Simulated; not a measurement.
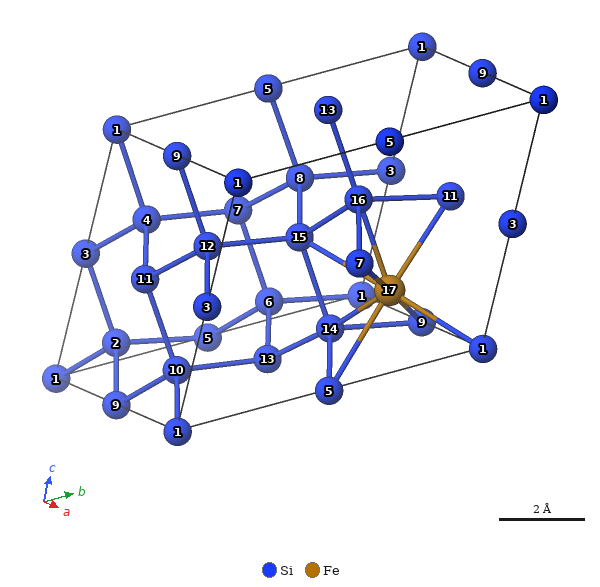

Figure 1. The input geometry (ball-and-stick view of the cell of the calculation, seen slightly off an axis; atoms are numbered from 1 in the order of the input). An atom can appear more than once, as a periodic image. Near neighbours in the periodic cell (some may lie outside the picture): Si has 1 Fe at 2.37 to 2.79 Å and 4 Si at 2.33 to 2.39 Å; Si has 4 Si at 2.33 to 2.35 Å; Fe has 10 Si at 2.37 to 2.79 Å.

# Run report: FeSi16, nudged elastic band (part 1 of 3)

System: FeSi16 (defect cell, 17 atoms in the cell).
Method: DFT PBE, scalar-relativistic, plane waves, PAW, PAW set soft_1, spin-polarised.

It belongs to a series of runs on one base structure; here: band between the two ends. Figures and captions count atoms from 1; the log counts them from 0 in places.

### What the program printed
```
Warning: neb: disabling space-group detection — the band's intermediate images generally break the endpoint symmetry, so no spatial operation reduces the k-mesh or symmetrises the density, except that a semilocal band can use its path's symmetry ahead of convergence; time reversal is kept, so that k and −k are solved as one point where they differ and the mesh holds both, and exact exchange and, on two spinor components, a DFT+U term hold to it where the run has them: on two components no moment then forms, and a state that bears one, which a typed moment (crystal.atoms[].spin; refused beside efield: under a hybrid functional) reaches, can lie lower, under hf by electronvolts; crystal.symmetry.detect: false (a key that needs symmetry detection or time reversal refuses this as the deck is read) with time_reversal: false beside it drops time reversal too
Engine: dft, aarch64-unknown-linux-gnu
Pseudopotentials: kind: paw
Pseudopotential: Si, paw, valence charge 4, recommended cutoff 420 eV (normal), [file]
Pseudopotential: Fe, paw, valence charge 16, recommended cutoff 420 eV (normal), [file]
Functional definition: PBE
  parameter kappa = 0.804
  parameter beta = 0.06672455060314922
  exchange = pbe_x(kappa = kappa, mu = beta*pi^2/3)
  correlation = pbe_c(beta = beta)
parallel-image band execution: 2 concurrent image workers
NEB image 0
Crystal: 17 atoms, lattice volume = 320.206 Å³
Basis set: ecut = 420 eV, 6231 PW (Γ), exchange–correlation on 108×108×108 points (8 copies of the dense FFT grid, shifted against one another)
Bands: 58, of which v1, the nominal top of the filled ones, is band 40 counted from 1 (39 counted from 0)
Symmetry: 1 space group operations
k-points: 8
Non-local potential: Si, projectors of the file, l = 0: 2, l = 1: 2, l = 2: 1
Non-local potential: Fe, projectors of the file, l = 0: 3, l = 1: 2, l = 2: 3, l = 3: 1
PAW form: soft (Blöchl's): semilocal exchange-correlation on the pseudo side does not see the compensation charge
PAW one-centre angular grid: Si, 110 points (default); XC on 64 Gauss nodes
PAW one-centre angular grid: Fe, 590 points (default); XC on 64 Gauss nodes
Initial density: superposition of atomic densities (chi_scale 0.1, normalization cell)
Starting moments: Σ|m| = 1.65 μB on 1 of 17 sites
Initial wavefunctions: pseudopotential atomic-orbital guess
Functional: x = pbe(κ = 0.804, μ = 0.2195149727645171), c = pbe(β = 0.06672455060314922)
SCF iter   1: F=—  HF=-14655.001683 eV  |F-HF|=—  |Δ(HF+E_count)|=         —  Δρ=6.62e-2 (↑3.59e-2 ↓6.62e-2)  dr2=4.95e1  dr2_m=9.03e-1  M=1.481 μB ∫|m|=1.525 μB  β_m=0.30  ethr=3.10e-3  ⟨swp⟩=8.6  Hψ=4953  notcnv=0  defer=62
preconditioner: auto → Kerker (q_TF=auto, 2.165 Å⁻¹)  [metal: Δε(μ)=0.032 eV  Ē_g=7.869 eV  σ=0.020 eV  W_gap=0.35  n_scr=58 (ndim 8)  ℏωp=17.6 eV  f_vac=0.000  D(μ)=7.10/eV (n_scr^D=50)]
spin=Collinear: Kerker preconditioning applied to the charge; magnetization (m = ρ↑ − ρ↓) channel mixes plain (no charge-response kernel on spin).
SCF iter   2: F=—  HF=-14657.010557 eV  |F-HF|=—  |Δ(HF+E_count)|=    2.01e0  Δρ=9.11e-2 (↑9.11e-2 ↓8.02e-2)  dr2=1.04e2  dr2_m=1.22e-1  M=1.724 μB ∫|m|=1.926 μB  β_m=0.30  ethr=3.10e-3  ⟨swp⟩=4.8  Hψ=2255  notcnv=0  defer=148
preconditioner: auto → Resta (q_TF=auto, 2.165 Å⁻¹)  ε∞=6.0  [insulator: Δε(μ)=0.074 eV  Ē_g=7.844 eV  σ=0.020 eV  W_gap=0.72  n_scr=58 (ndim 8)  ℏωp=17.6 eV  f_vac=0.000  D(μ)=4.78/eV (n_scr^D=26)  ε∞_Penn≈6.0]
spin=Collinear: Resta preconditioning applied to the charge; magnetization (m = ρ↑ − ρ↓) channel mixes plain (no charge-response kernel on spin).
SCF iter   3: F=—  HF=-14651.993681 eV  |F-HF|=—  |Δ(HF+E_count)|=    5.02e0  Δρ=2.81e-2 (↑2.30e-2 ↓2.81e-2)  dr2=1.42e1  dr2_m=7.32e-2  M=1.817 μB ∫|m|=1.910 μB  β_m=0.30  ethr=3.10e-3  ⟨swp⟩=3.9  Hψ=2152  notcnv=0  defer=140
SCF iter   4: F=—  HF=-14651.174425 eV  |F-HF|=—  |Δ(HF+E_count)|=   8.19e-1  Δρ=3.39e-2 (↑2.50e-2 ↓3.39e-2)  dr2=1.68e1  dr2_m=7.05e-2  M=1.502 μB ∫|m|=2.008 μB  β_m=1.00  ethr=3.10e-3  ⟨swp⟩=3.4  Hψ=2082  notcnv=0  defer=140
SCF iter   5: F=—  HF=-14650.571577 eV  |F-HF|=—  |Δ(HF+E_count)|=   6.03e-1  Δρ=5.07e-3 (↑2.55e-3 ↓5.07e-3)  dr2=8.78e-2  dr2_m=2.69e-2  M=1.509 μB ∫|m|=1.935 μB  β_m=0.30  ethr=3.10e-3  ⟨swp⟩=2.4  Hψ=1272  notcnv=0  defer=140
SCF iter   6: F=—  HF=-14650.669626 eV  |F-HF|=—  |Δ(HF+E_count)|=   9.80e-2  Δρ=1.14e-2 (↑9.02e-3 ↓1.14e-2)  dr2=1.71e0  dr2_m=9.16e-3  M=1.698 μB ∫|m|=2.134 μB  β_m=1.00  ethr=1.10e-4  ⟨swp⟩=3.1  Hψ=1756  notcnv=0  defer=140
SCF iter   7: F=—  HF=-14650.630345 eV  |F-HF|=—  |Δ(HF+E_count)|=   3.93e-2  Δρ=3.09e-3 (↑3.09e-3 ↓3.06e-3)  dr2=1.44e-1  dr2_m=3.72e-3  M=1.723 μB ∫|m|=2.125 μB  β_m=0.30  ethr=1.10e-4  ⟨swp⟩=3.2  Hψ=1904  notcnv=0  defer=140
SCF iter   8: F=—  HF=-14650.640464 eV  |F-HF|=—  |Δ(HF+E_count)|=   1.01e-2  Δρ=3.12e-3 (↑3.12e-3 ↓1.09e-3)  dr2=4.09e-2  dr2_m=9.77e-3  M=1.814 μB ∫|m|=2.207 μB  β_m=1.00  ethr=1.10e-4  ⟨swp⟩=2.0  Hψ=986  notcnv=0  defer=140
SCF iter   9: F=—  HF=-14650.649015 eV  |F-HF|=—  |Δ(HF+E_count)|=   8.55e-3  Δρ=2.80e-3 (↑2.80e-3 ↓1.75e-3)  dr2=5.90e-3  dr2_m=1.46e-2  M=1.948 μB ∫|m|=2.332 μB  β_m=1.00  ethr=5.11e-5  ⟨swp⟩=3.0  Hψ=1283  notcnv=0  defer=140
SCF iter  10: F=—  HF=-14650.657815 eV  |F-HF|=—  |Δ(HF+E_count)|=   8.80e-3  Δρ=1.68e-3 (↑1.48e-3 ↓1.68e-3)  dr2=1.82e-3  dr2_m=6.60e-3  M=2.022 μB ∫|m|=2.413 μB  β_m=1.00  ethr=7.37e-6  ⟨swp⟩=2.2  Hψ=1407  notcnv=0  defer=140
SCF iter  11: F=—  HF=-14650.668275 eV  |F-HF|=—  |Δ(HF+E_count)|=   1.05e-2  Δρ=1.27e-3 (↑7.36e-4 ↓1.27e-3)  dr2=3.12e-3  dr2_m=1.72e-3  M=2.049 μB ∫|m|=2.451 μB  β_m=1.00  ethr=2.27e-6  ⟨swp⟩=2.1  Hψ=1495  notcnv=0  defer=140
SCF iter  12: F=—  HF=-14650.679298 eV  |F-HF|=—  |Δ(HF+E_count)|=   1.10e-2  Δρ=1.45e-3 (↑9.08e-4 ↓1.45e-3)  dr2=9.39e-3  dr2_m=8.63e-4  M=2.068 μB ∫|m|=2.477 μB  β_m=0.30  ethr=2.27e-6  ⟨swp⟩=2.1  Hψ=1334  notcnv=0  defer=140
Mixer restart at iter 12: flushing history
spin-set hold released at iteration 12 (site moments contracting): the magnetisation degrees of freedom join the quasi-Newton model from the next iteration; the mixer history was flushed
SCF iter  13: F=—  HF=-14650.687852 eV  |F-HF|=—  |Δ(HF+E_count)|=   8.55e-3  Δρ=1.33e-3 (↑1.33e-3 ↓1.24e-3)  dr2=1.12e-2  dr2_m=5.99e-4  M=2.047 μB ∫|m|=2.464 μB  β_m=0.55  ethr=2.27e-6  ⟨swp⟩=2.0  Hψ=1543  notcnv=0  defer=140
SCF iter  14: F=—  HF=-14650.703697 eV  |F-HF|=—  |Δ(HF+E_count)|=   1.58e-2  Δρ=4.83e-3 (↑1.77e-3 ↓4.83e-3)  dr2=1.85e-1  dr2_m=7.48e-3  M=2.175 μB ∫|m|=2.573 μB  β_m=0.18  ethr=2.27e-6  ⟨swp⟩=3.0  Hψ=1820  notcnv=0  defer=140  recentre
SCF iter  15: F=—  HF=-14650.694581 eV  |F-HF|=—  |Δ(HF+E_count)|=   9.12e-3  Δρ=8.10e-4 (↑7.26e-4 ↓8.10e-4)  dr2=1.69e-3  dr2_m=7.78e-4  M=2.065 μB ∫|m|=2.488 μB  β_m=0.40  ethr=2.27e-6  ⟨swp⟩=3.0  Hψ=1885  notcnv=0  defer=143
SCF iter  16: F=—  HF=-14650.698889 eV  |F-HF|=—  |Δ(HF+E_count)|=   4.31e-3  Δρ=2.16e-4 (↑1.55e-4 ↓2.16e-4)  dr2=3.90e-5  dr2_m=9.28e-5  M=2.070 μB ∫|m|=2.510 μB  β_m=0.48  ethr=2.11e-6  ⟨swp⟩=2.5  Hψ=1595  notcnv=0  defer=143
SCF iter  17: F=—  HF=-14650.698955 eV  |F-HF|=—  |Δ(HF+E_count)|=   6.57e-5  Δρ=7.94e-5 (↑3.61e-5 ↓7.94e-5)  dr2=1.68e-5  dr2_m=7.72e-6  M=2.067 μB ∫|m|=2.508 μB  β_m=0.68  ethr=4.87e-8  ⟨swp⟩=2.0  Hψ=1434  notcnv=0  defer=143
SCF iter  18: F=—  HF=-14650.698973 eV  |F-HF|=—  |Δ(HF+E_count)|=   1.78e-5  Δρ=3.96e-5 (↑2.18e-5 ↓3.96e-5)  dr2=2.04e-6  dr2_m=2.55e-6  M=2.065 μB ∫|m|=2.507 μB  β_m=0.84  ethr=2.10e-8  ⟨swp⟩=2.0  Hψ=1422  notcnv=0  defer=143
SCF iter  19: F=—  HF=-14650.698977 eV  |F-HF|=—  |Δ(HF+E_count)|=   4.15e-6  Δρ=5.30e-5 (↑2.52e-5 ↓5.30e-5)  dr2=2.14e-5  dr2_m=8.04e-7  M=2.063 μB ∫|m|=2.505 μB  β_m=0.84  ethr=2.55e-9  ⟨swp⟩=2.2  Hψ=1445  notcnv=0  defer=143
SCF iter  20: F=—  HF=-14650.698976 eV  |F-HF|=—  |Δ(HF+E_count)|=   4.79e-7  Δρ=1.63e-5 (↑2.87e-6 ↓1.63e-5)  dr2=1.20e-6  dr2_m=1.77e-7  M=2.063 μB ∫|m|=2.505 μB  β_m=0.92  ethr=2.55e-9  ⟨swp⟩=2.0  Hψ=1420  notcnv=0  defer=143
SCF iter  21: F=—  HF=-14650.698976 eV  |F-HF|=—  |Δ(HF+E_count)|=   1.29e-7  Δρ=6.42e-6 (↑3.00e-6 ↓6.42e-6)  dr2=2.75e-7  dr2_m=1.33e-8  M=2.063 μB ∫|m|=2.505 μB  β_m=0.91  ethr=1.50e-9  ⟨swp⟩=1.8  Hψ=884  notcnv=0  defer=143
SCF iter  22: F=-14650.698976 eV  HF=-14650.698976 eV  |F-HF|=2.62e-8  |Δ(HF+E_count)|=   2.78e-9  Δρ=1.55e-6 (↑1.23e-6 ↓1.55e-6)  dr2=2.72e-8  dr2_m=4.28e-10  M=2.063 μB ∫|m|=2.505 μB  ethr=1.25e-10  ⟨swp⟩=3.0  Hψ=2906  notcnv=0
SCF 1 converged in 22 iterations: F = -14650.698976 eV  dr2 = 2.72e-8
  greatest PAW one-centre occupation: 1.001 electrons in one spin orbital (limit 2), on the Fe atom at site 16 (counted from 0), in its partial waves of l = 1
NSCF: frozen V_eff on 8 k-points
NEB image 4
SCF iter   1: F=—  HF=-14655.003726 eV  |F-HF|=—  |Δ(HF+E_count)|=         —  Δρ=6.62e-2 (↑3.59e-2 ↓6.62e-2)  dr2=4.95e1  dr2_m=9.05e-1  M=1.480 μB ∫|m|=1.525 μB  β_m=0.30  ethr=3.10e-3  ⟨swp⟩=8.5  Hψ=4937  notcnv=0  defer=71
[...]
preconditioner: auto → Kerker (q_TF=auto, 2.165 Å⁻¹)  [metal: Δε(μ)=0.034 eV  Ē_g=7.869 eV  σ=0.020 eV  W_gap=0.36  n_scr=58 (ndim 8)  ℏωp=17.6 eV  f_vac=0.000  D(μ)=6.88/eV (n_scr^D=50)]
spin=Collinear: Kerker preconditioning applied to the charge; magnetization (m = ρ↑ − ρ↓) channel mixes plain (no charge-response kernel on spin).
preconditioner: auto → Resta (q_TF=auto, 2.165 Å⁻¹)  ε∞=6.0  [insulator: Δε(μ)=0.076 eV  Ē_g=7.844 eV  σ=0.020 eV  W_gap=0.74  n_scr=58 (ndim 8)  ℏωp=17.6 eV  f_vac=0.000  D(μ)=4.51/eV (n_scr^D=14)  ε∞_Penn≈6.0]
spin=Collinear: Resta preconditioning applied to the charge; magnetization (m = ρ↑ − ρ↓) channel mixes plain (no charge-response kernel on spin).
Mixer restart at iter 14: flushing history
spin-set hold released at iteration 14 (site moments contracting): the magnetisation degrees of freedom join the quasi-Newton model from the next iteration; the mixer history was flushed
NSCF: frozen V_eff on 8 k-points
NEB end point (image 0): max|allowed force component| = 1.387e-2 eV/Å (the criterion of neb.relax_end_points is 1.000e-2)
NEB end point (image 4): max|allowed force component| = 2.708e-2 eV/Å (the criterion of neb.relax_end_points is 1.000e-2)
NEB image 1
preconditioner: auto → Kerker (q_TF=auto, 2.165 Å⁻¹)  [metal: Δε(μ)=0.010 eV  Ē_g=7.869 eV  σ=0.020 eV  W_gap=0.12  n_scr=58 (ndim 8)  ℏωp=17.6 eV  f_vac=0.000  D(μ)=8.32/eV (n_scr^D=58)]
spin=Collinear: Kerker preconditioning applied to the charge; magnetization (m = ρ↑ − ρ↓) channel mixes plain (no charge-response kernel on spin).
Mixer restart at iter 12: flushing history
spin-set hold released at iteration 12 (site moments contracting): the magnetisation degrees of freedom join the quasi-Newton model from the next iteration; the mixer history was flushed
NEB image 2
preconditioner: auto → Kerker (q_TF=auto, 2.165 Å⁻¹)  [metal: Δε(μ)=0.028 eV  Ē_g=7.900 eV  σ=0.020 eV  W_gap=0.32  n_scr=58 (ndim 8)  ℏωp=17.6 eV  f_vac=0.000  D(μ)=8.48/eV (n_scr^D=58)]
spin=Collinear: Kerker preconditioning applied to the charge; magnetization (m = ρ↑ − ρ↓) channel mixes plain (no charge-response kernel on spin).
Mixer restart at iter 13: flushing history
spin-set hold released at iteration 13 (site moments contracting): the magnetisation degrees of freedom join the quasi-Newton model from the next iteration; the mixer history was flushed
NEB image 3
preconditioner: auto → Kerker (q_TF=auto, 2.165 Å⁻¹)  [metal: Δε(μ)=0.024 eV  Ē_g=7.874 eV  σ=0.020 eV  W_gap=0.29  n_scr=58 (ndim 8)  ℏωp=17.6 eV  f_vac=0.000  D(μ)=7.46/eV (n_scr^D=58)]
spin=Collinear: Kerker preconditioning applied to the charge; magnetization (m = ρ↑ − ρ↓) channel mixes plain (no charge-response kernel on spin).
Mixer restart at iter 12: flushing history
spin-set hold released at iteration 12 (site moments contracting): the magnetisation degrees of freedom join the quasi-Newton model from the next iteration; the mixer history was flushed
NEB iter   1: max|band force component| = 1.488e0 eV/Å  barrier→ = 0.7212 eV  barrier← = 0.7210 eV  Δτ_max = 0.0266 Å  (119 SCF iters)
  M     (μB):  +2.0628  +2.2234  +2.2492  +2.2338  +2.0465
  M_abs (μB):   2.5086   2.6359   2.4936   2.6470   2.4971
NEB image 1
Initial density: handed on by an earlier stage of this run
Starting moments: Σ|m| = 1.65 μB on 1 of 17 sites; this step starts from the density that it was given
Initial wavefunctions: those handed on with the density
preconditioner: auto → Kerker (q_TF=auto, 2.165 Å⁻¹)  [metal: Δε(μ)=0.041 eV  Ē_g=7.612 eV  σ=0.020 eV  W_gap=0.46  n_scr=58 (ndim 8)  ℏωp=17.6 eV  f_vac=0.000  D(μ)=5.81/eV (n_scr^D=26)]
spin=Collinear: Kerker preconditioning applied to the charge; magnetization (m = ρ↑ − ρ↓) channel mixes plain (no charge-response kernel on spin).
NEB image 2
preconditioner: auto → Resta (q_TF=auto, 2.165 Å⁻¹)  ε∞=6.4  [insulator: Δε(μ)=0.086 eV  Ē_g=7.606 eV  σ=0.020 eV  W_gap=0.63  n_scr=58 (ndim 8)  ℏωp=17.6 eV  f_vac=0.000  D(μ)=5.09/eV (n_scr^D=26)  ε∞_Penn≈6.4]
spin=Collinear: Resta preconditioning applied to the charge; magnetization (m = ρ↑ − ρ↓) channel mixes plain (no charge-response kernel on spin).
preconditioner: auto → Kerker (q_TF=auto, 2.165 Å⁻¹)  [metal: Δε(μ)=0.035 eV  Ē_g=7.604 eV  σ=0.020 eV  W_gap=0.40  n_scr=58 (ndim 8)  ℏωp=17.6 eV  f_vac=0.000  D(μ)=5.19/eV (n_scr^D=26)]
spin=Collinear: Kerker preconditioning applied to the charge; magnetization (m = ρ↑ − ρ↓) channel mixes plain (no charge-response kernel on spin).
NEB image 3
preconditioner: auto → Kerker (q_TF=auto, 2.165 Å⁻¹)  [metal: Δε(μ)=0.030 eV  Ē_g=7.614 eV  σ=0.020 eV  W_gap=0.36  n_scr=58 (ndim 8)  ℏωp=17.6 eV  f_vac=0.000  D(μ)=5.13/eV (n_scr^D=26)]
spin=Collinear: Kerker preconditioning applied to the charge; magnetization (m = ρ↑ − ρ↓) channel mixes plain (no charge-response kernel on spin).
NEB iter   2: max|band force component| = 1.134e0 eV/Å  barrier→ = 0.6155 eV  barrier← = 0.6153 eV  Δτ_max = 0.1070 Å  (31 SCF iters)
[... from here on the SCF iterations and repeated set-up lines of each step are left out, up to the last step ...]
NEB image 1
NEB image 2
NEB image 3
NEB iter   3: max|band force component| = 3.033e-1 eV/Å  barrier→ = 0.4578 eV  barrier← = 0.4576 eV  CI = image 2  Δτ_max = 0.0050 Å  (38 SCF iters)
NEB image 1
NEB image 2
NEB image 3
NEB iter   4: max|band force component| = 2.217e-1 eV/Å  barrier→ = 0.4513 eV  barrier← = 0.4511 eV  CI = image 2  Δτ_max = 0.0295 Å  (29 SCF iters)
NEB image 1
NEB image 2
NEB image 3
```

The PBE path search behind this (17 atoms in its input) took 42 min of wall time on 2 threads of Arm Neoverse V2, with a peak memory of 1.6 GiB. Command: `dft run input.yaml --threads 2 --pin off --max-ram 5120MiB --backend cpu --events-out ev --progress --plain --runs-dir out`. The host was shared with other jobs. The program was a development build.
